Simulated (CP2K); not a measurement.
**SiH3S2F (SMILES F[SiH](S)S), step by step**

We compute a geometry optimisation (GFN2-xTB), then the harmonic vibrations of SiH3S2F. 

The results are computed with CP2K 2026.2.

2 further runs of the same task are left out: 1 that didn't finish, 1 set aside as unsound or not needed.

## (1) The molecule

The species is SiH3S2F (7 atoms), meant as a singlet with charge 0. As SMILES, `F[SiH](S)S`. Geometry: relaxed at PBE0-D4/def2-TZVP. This is one conformer, not always the lowest. The run starts from this shape.

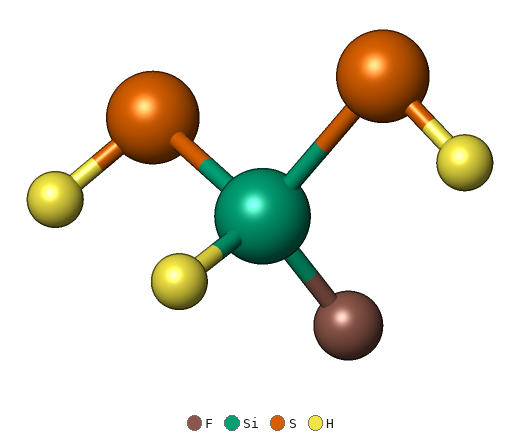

Viewed from a chosen angle; fluorine brown, silicon teal, sulfur orange, hydrogen yellow.

## (2) A structure relaxation at GFN2-xTB (run 1)

Contents of run.inp:

```
&GLOBAL
   PROJECT_NAME run
   RUN_TYPE GEO_OPT
   PRINT_LEVEL LOW
&END

&FORCE_EVAL
   METHOD QS
   &DFT
      &QS
         METHOD XTB
         EPS_DEFAULT 1.0E-10
         &XTB
            GFN_TYPE TBLITE
            &TBLITE
               METHOD GFN2
            &END
            CHECK_ATOMIC_CHARGES F
         &END
      &END
      &POISSON
         PERIODIC NONE
         POISSON_SOLVER ANALYTIC
      &END
      &SCF
         SCF_GUESS ATOMIC
         EPS_SCF 1.0E-07
         MAX_SCF 150
         ADDED_MOS 4
         &DIAGONALIZATION
            ALGORITHM STANDARD
         &END
         &MIXING
            METHOD DIRECT_P_MIXING
            ALPHA 0.4
         &END
         &SMEAR ON
            METHOD FERMI_DIRAC
            ELECTRONIC_TEMPERATURE [K] 300
         &END
      &END
      ! extra output
      &PRINT
         &MOMENTS
            PERIODIC F
            REFERENCE COM
            MAX_MOMENT 1
         &END
         &MULLIKEN OFF
         &END
         &HIRSHFELD OFF
         &END
      &END
   &END
   &SUBSYS
      &CELL
         ABC 19.3 18.8 19.6
         PERIODIC NONE
      &END
      &COORD
         UNIT bohr
         F     -2.1935941    -2.4103457     0.1848152
         Si     0.0173855    -0.3851262    -0.1428633
         S      1.5401268     0.8479201     3.3374453
         S     -1.4970410     2.9162254    -1.8122474
         H      1.9715513    -1.6746753    -1.6631480
         H      3.2556202    -1.0242316     3.4158689
         H     -2.9785863     1.6019208    -3.4060424
      &END
      &TOPOLOGY
         &CENTER_COORDINATES
         &END
      &END
   &END
&END

! ionic moves
&MOTION
   &GEO_OPT
      OPTIMIZER BFGS
      MAX_ITER 100
      MAX_FORCE 1.0E-04
      RMS_FORCE 6.7E-05
   &END
   &PRINT
      &TRAJECTORY
         &EACH
            GEO_OPT 1
         &END
      &END
      &FORCES ON
         &EACH
            GEO_OPT 1
         &END
      &END
      &RESTART OFF
      &END
      &RESTART_HISTORY OFF
      &END
   &END
&END
```

On the command line:

```console
$ OMP_NUM_THREADS=1 cp2k.psmp -i run.inp -o run.out
```

Output:

```text
CP2K| version string:                                       CP2K version 2026.2
[...]
 GLOBAL| Method name                                                        CP2K
[...]
 GLOBAL| Run type                                                        GEO_OPT
[...]
                             - Atoms:                                          7
[...]
                             - Spherical basis functions:                     34
[...]
 Number of electrons:                                                         26
[...]
  *** SCF run converged in    22 steps ***
[...]
 ENERGY| Total FORCE_EVAL ( QS ) energy [hartree]            -14.584145361949824
[...]
 OPT| Step number                                                              0
[...]
 OPT| Total energy [hartree]                                      -14.5841453619
[...]
 OPT| Step number                                                             31
[...]
 OPT| Total energy [hartree]                                      -14.5870204161
[...]
 OPT| Step number                                                             32
[...]
 OPT| Total energy [hartree]                                      -14.5870204434
[...]
 ***                    GEOMETRY OPTIMIZATION COMPLETED                      ***
[...]
  *** SCF run converged in     3 steps ***
[...]
  Fermi energy:                                                -0.25152314783648
[...]
 TB_DIPOLE| Moment [Debye]          0.53697153      -1.66291420      -1.08134999
 TB_DIPOLE| Derivative [a.u.]       0.00000000       0.00000000       0.00000000
 ENERGY| Total FORCE_EVAL ( QS ) energy [hartree]            -14.587020443359622
[...]
```

Run time: 2.4 s. Hardware: 1 thread of Intel Xeon 6975P-C (Granite Rapids), shared host; peak memory 0.19 GiB.

The path in brief:

```csv
step,energy from the first frame kept (eV),largest force (eV/Å)
1,0.0000,0.4259
3,-0.0134,0.0869
5,-0.0161,0.0807
7,-0.0196,0.2151
9,-0.0264,0.2225
11,-0.0347,0.1198
13,-0.0391,0.1502
15,-0.0427,0.2192
17,-0.0453,0.0647
19,-0.0475,0.0426
21,-0.0480,0.0259
23,-0.0483,0.0158
25,-0.0484,0.0231
27,-0.0486,0.0147
29,-0.0486,0.0125
31,-0.0486,0.0035
33,-0.0486,0.0011
```

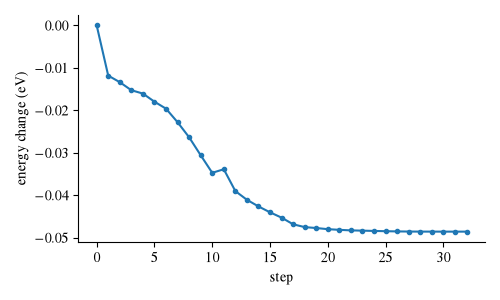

Energy along the run.

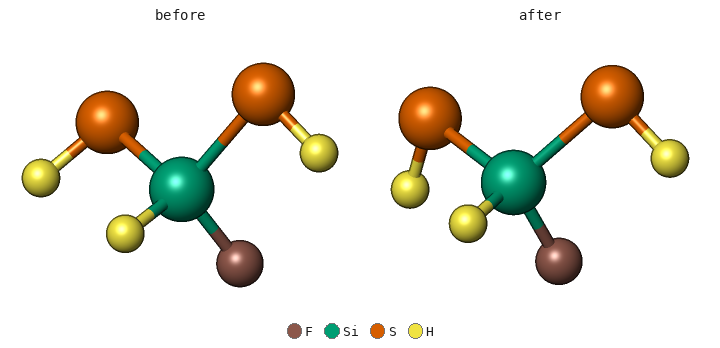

Before and after, at one scale.

After the run. Bond lengths: F1–Si2 1.611 Å, Si2–S3 2.132 Å, Si2–S4 2.132 Å, Si2–H5 1.444 Å, S3–H6 1.326 Å, S4–H7 1.326 Å. Angles: F1–Si2–S3 107.9°, F1–Si2–S4 108.0°, S3–Si2–S4 110.1°, F1–Si2–H5 103.9°, S3–Si2–H5 113.2°, S4–Si2–H5 113.2°, Si2–S3–H6 94.7°, Si2–S4–H7 94.7°.

## (3) Vibrational wavenumbers at GFN2-xTB (run 2)

Contents of run.inp:

```
&GLOBAL
   PROJECT run
   RUN_TYPE VIBRATIONAL_ANALYSIS
   PRINT_LEVEL LOW
&END GLOBAL

&FORCE_EVAL
   METHOD QS
   &DFT
      ! Quickstep
      &QS
         METHOD XTB
         EPS_DEFAULT 1.0E-10
         &XTB
            GFN_TYPE TBLITE
            &TBLITE
               METHOD GFN2
            &END TBLITE
            CHECK_ATOMIC_CHARGES F
         &END XTB
      &END QS
      ! cluster boundary conditions
      &POISSON
         PERIODIC NONE
         POISSON_SOLVER ANALYTIC
      &END POISSON
      ! SCF settings
      &SCF
         SCF_GUESS ATOMIC
         EPS_SCF 1.0E-08
         MAX_SCF 150
         ADDED_MOS 4
         &DIAGONALIZATION
            ALGORITHM STANDARD
         &END DIAGONALIZATION
         &MIXING
            METHOD DIRECT_P_MIXING
            ALPHA 0.4
         &END MIXING
         &SMEAR ON
            METHOD FERMI_DIRAC
            ELECTRONIC_TEMPERATURE [K] 300
         &END SMEAR
      &END SCF
      ! extra output
      &PRINT
         &MOMENTS
            PERIODIC F
            REFERENCE COM
            MAX_MOMENT 1
         &END MOMENTS
         &MULLIKEN OFF
         &END MULLIKEN
         &HIRSHFELD OFF
         &END HIRSHFELD
      &END PRINT
   &END DFT
   &SUBSYS
      &CELL
         ABC 19 18.8 19.7
         PERIODIC NONE
      &END CELL
      &COORD
         UNIT bohr
         F     16.5423431    15.0613043    18.7924797
         Si    18.4854786    17.3113785    18.1382490
         S     20.2813741    18.4353593    21.5654525
         S     16.3668121    20.3809192    16.6137975
         H     20.2049631    16.1917763    16.3380354
         H     20.2458057    16.1430232    22.5757662
         H     14.6696415    18.9203008    15.4896296
      &END COORD
      &TOPOLOGY
         &CENTER_COORDINATES
         &END CENTER_COORDINATES
      &END TOPOLOGY
   &END SUBSYS
&END FORCE_EVAL

&VIBRATIONAL_ANALYSIS
   DX 0.01
   INTENSITIES T
   NPROC_REP 1
   &PRINT
      &PROGRAM_RUN_INFO ON
      &END PROGRAM_RUN_INFO
   &END PRINT
&END VIBRATIONAL_ANALYSIS
```

On the command line:

```console
$ OMP_NUM_THREADS=1 cp2k.psmp -i run.inp -o run.out
```

Output:

```text
CP2K| version string:                                       CP2K version 2026.2
[...]
 GLOBAL| Method name                                                        CP2K
[...]
 GLOBAL| Run type                                           VIBRATIONAL_ANALYSIS
[...]
                             - Atoms:                                          7
[...]
                             - Spherical basis functions:                     34
[...]
  Dipole moment [Debye]
    X=   -0.00349872 Y=   -0.00551623 Z=    0.00716122     Total=     0.00969293
 VIB|
[...]
 VIB|Frequency (cm^-1)  8.6443758475E+01    9.5668673425E+01    1.4931778125E+02
 VIB|IR int (KM/Mole)   2.0272083920E+01    4.3962005219E+00    1.7647703079E+01
[...]
 VIB|Frequency (cm^-1)  7.1191572003E+02    7.3343320133E+02    8.2730659432E+02
 VIB|IR int (KM/Mole)   4.6547174020E-01    2.0283249887E+01    1.4949830848E+02
[...]
 VIB|Frequency (cm^-1)  2.4081006021E+03    2.4554211631E+03    2.4574127091E+03
 VIB|IR int (KM/Mole)   5.5274012344E+01    3.3554583316E+00    3.2096128142E+01
[...]
```

Wall time 2.5 s (1 thread of Intel Xeon 6975P-C (Granite Rapids), shared host); peak memory 0.19 GiB.

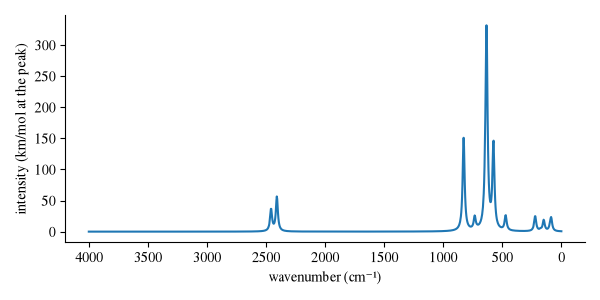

Harmonic infrared spectrum, unscaled, lines broadened by 10 cm⁻¹.

## (4) Results

```
                                                  quantity         value
                  run 1, GFN2-xTB: total energy at the end  -14.58702 Eh
run 1, GFN2-xTB: dipole moment (from atomic charges alone)        2.05 D
               run 2, GFN2-xTB: lowest harmonic wavenumber       86 cm⁻¹
              run 2, GFN2-xTB: highest harmonic wavenumber     2457 cm⁻¹
                        run 2, GFN2-xTB: zero-point energy   75.6 kJ/mol
```

What this shows: The dipole (run 1, GFN2-xTB) comes from point charges on the atoms alone, without atomic dipoles, so it is partial. The optimisation (run 1, GFN2-xTB) took 32 steps and changed the energy by -0.078 eV. All 15 modes (run 2, GFN2-xTB) are real, so the shape is a minimum at this level.
